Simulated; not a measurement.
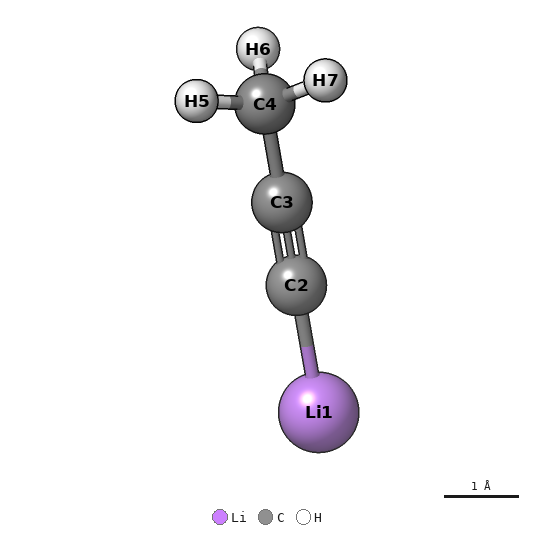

Atoms carry their numbers in the input. Computed geometry: PBE0-D4/def2-TZVP optimisation. No frequency run is at hand to confirm it as a minimum.

Q: How are the neighbours of atom 2 arranged?

A: C2 has 2 neighbours (Li1 at 1.88, C3 at 1.22 Å); the arrangement is linear.

Q: How are the neighbours of atom 4 arranged?

A: C4 has 4 neighbours (C3 at 1.45, H5 at 1.09, H6 at 1.09, H7 at 1.09 Å); the arrangement is tetrahedral.

Q: Describe the coordination of atom 3.

A: C3 has 2 neighbours (C2 at 1.22, C4 at 1.45 Å); the arrangement is linear.

Cost: the PBE-D4/def2-TZVPP run behind this (7 atoms in its input) took 1.2 s on 2 threads of Arm Neoverse V2. The host was shared with other jobs. The program was a development build.
